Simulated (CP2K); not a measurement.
**[PO2]+ (SMILES O=[P+]=O) at GFN1-xTB**

What is the vertical ionisation energy of [PO2]+ at GFN1-xTB? 

The results are computed with CP2K 2026.2.

2 further runs of the same task are left out: 2 set aside as unsound or not needed.

### Step 1. The molecule

The species is [PO2]+ (3 atoms), meant as a singlet with charge +1. As SMILES, `O=[P+]=O`. The coordinates come from a GFN2-xTB relaxation.

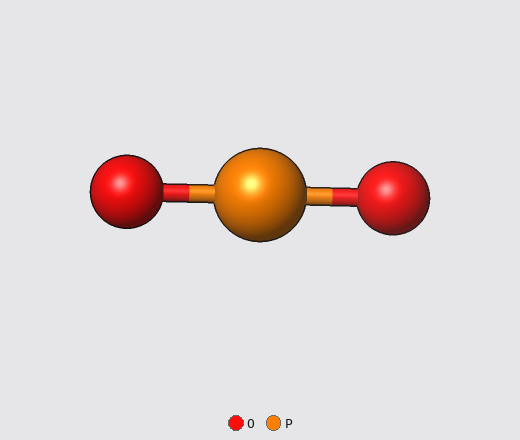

Viewed from a chosen angle; oxygen red, phosphorus orange.

### Step 2. A single-point energy at GFN1-xTB

molecule.inp

```
&global
  project molecule
  run_type ENERGY
  print_level MEDIUM
&end
&force_eval
  method QUICKSTEP
  &dft
    charge 1
    &qs
      method XTB
      eps_default 1.0E-10
      &xtb
        gfn_type 1
        check_atomic_charges F
      &end
    &end
    &poisson
      periodic NONE
      poisson_solver ANALYTIC
    &end
    &scf
      scf_guess ATOMIC
      eps_scf 1.0E-06
      max_scf 50
      &ot
        minimizer DIIS
        preconditioner FULL_ALL
      &end
      &outer_scf
        eps_scf 1.0E-06
        max_scf 10
      &end
    &end
    # extra output
    &print
      &moments
        periodic F
        reference COM
        max_moment 1
      &end
      &mo_cubes
        nlumo 3
        nhomo -1
        write_cube F
      &end
      &hirshfeld OFF
      &end
    &end
  &end
  # atoms, cell and kinds
  &subsys
    # vacuum box
    &cell
      abc 9.6 10.1 9.1
      periodic NONE
    &end
    &coord
      O      5.592405     6.075795     5.098350
      P      4.800345     5.049685     4.550510
      O      4.007595     4.024205     4.001650
    &end
  &end
&end
```

Started as:

```bash
$ OMP_NUM_THREADS=1 cp2k.psmp -i molecule.inp > molecule.out 2>&1
```

The program printed, shortened:

```text
CP2K| version string:                                       CP2K version 2026.2
[...]
 GLOBAL| Method name                                                        CP2K
[...]
 GLOBAL| Run type                                                         ENERGY
[...]
                             - Atoms:                                          3
[...]
                             - Spherical basis functions:                     17
[...]
 Number of electrons:                                                         16
[...]
     1 OT DIIS     0.15E+00    0.0     1.17224637        -9.6964431985 -9.70E+00
[...]
    18 OT DIIS     0.15E+00    0.0     0.00000049       -11.4035752340 -2.84E-11
  *** SCF run converged in    18 steps ***
[...]
 TB_DIPOLE| Moment [Debye]          0.00058199       0.00021051       0.00059610
 TB_DIPOLE| Derivative [a.u.]       0.00000000       0.00000000       0.00000000
[...]
 ENERGY| Total FORCE_EVAL ( QS ) energy [hartree]            -11.403575233959845
[...]
```

It took 2.6 s on 1 thread of Intel Xeon Platinum 8488C (Sapphire Rapids), shared host; peak memory 0.19 GiB.

### Step 3. Doublet [PO2]2+, same level

gas.inp

```
&GLOBAL
    PROJECT_NAME gas
    RUN_TYPE ENERGY
    PRINT_LEVEL MEDIUM
&END GLOBAL

&FORCE_EVAL
    METHOD QS
    &DFT
        CHARGE 2
        MULTIPLICITY 2
        UKS T
        &QS
            METHOD XTB
            EPS_DEFAULT 1.0E-10
            &XTB
                GFN_TYPE 1
                CHECK_ATOMIC_CHARGES F
            &END XTB
        &END QS
        &POISSON
            PERIODIC NONE
            POISSON_SOLVER ANALYTIC
        &END POISSON
        &SCF
            SCF_GUESS ATOMIC
            EPS_SCF 1.0E-06
            MAX_SCF 150
            &DIAGONALIZATION
                ALGORITHM STANDARD
            &END DIAGONALIZATION
            &MIXING
                METHOD BROYDEN_MIXING
                ALPHA 0.2
                NBUFFER 8
            &END MIXING
        &END SCF
        &PRINT
            &MOMENTS
                PERIODIC F
                REFERENCE COM
                MAX_MOMENT 1
            &END MOMENTS
            &MO ON
                ENERGIES T
                OCCUPATION_NUMBERS T
                NDIGITS 6
                &EACH
                    QS_SCF 0
                &END EACH
                ADD_LAST NUMERIC
            &END MO
            &HIRSHFELD OFF
            &END HIRSHFELD
        &END PRINT
    &END DFT
    &SUBSYS
        &CELL
            ABC 9.6 10.1 9.1
            PERIODIC NONE
        &END CELL
        &COORD
            O      5.592405     6.075795     5.098350
            P      4.800345     5.049685     4.550510
            O      4.007595     4.024205     4.001650
        &END COORD
    &END SUBSYS
&END FORCE_EVAL
```

Started as:

```bash
$ OMP_NUM_THREADS=1 cp2k.psmp -i gas.inp > gas.out 2>&1
```

The program printed, shortened:

```text
CP2K| version string:                                       CP2K version 2026.2
[...]
 GLOBAL| Method name                                                        CP2K
[...]
 GLOBAL| Run type                                                         ENERGY
[...]
                             - Atoms:                                          3
[...]
                             - Spherical basis functions:                     17
[...]
 Number of electrons:                                                          8
[...]
     1 NoMix/Diag. 0.20E+00    0.0     1.05881738        -8.4206556076 -8.42E+00
[...]
    27 Broy./Diag. 0.20E+00    0.0     0.00000085       -10.1762559364  4.70E-06
  *** SCF run converged in    27 steps ***
[...]
 TB_DIPOLE| Moment [Debye]         -0.00023988       0.00052754      -0.00046449
 TB_DIPOLE| Derivative [a.u.]       0.00000000       0.00000000       0.00000000
[...]
 ENERGY| Total FORCE_EVAL ( QS ) energy [hartree]            -10.176255936399963
[...]
```

It took 1.2 s on 1 thread of Intel Xeon Platinum 8488C (Sapphire Rapids), shared host; peak memory 0.19 GiB.

### Step 4. Summary of results

At GFN1-xTB:

| quantity | value |
| --- | --- |
| singlet [PO2]+: total energy | -11.40358 Eh |
| singlet [PO2]+: HOMO energy | -28.21 eV |
| singlet [PO2]+: dispersion energy | -1.39 kJ/mol |
| doublet [PO2]2+: total energy | -10.17626 Eh |
| doublet [PO2]2+: HOMO energy (highest over α and β) | -38.58 eV |
| doublet [PO2]2+: dispersion energy | -1.39 kJ/mol |
| vertical ionisation energy (to the doublet dication) | 33.397 eV |

What this shows: The vertical ionisation energy comes to 33.40 eV (3222 kJ/mol). No empirical shift is applied, and without it xTB methods put this difference several eV too high.
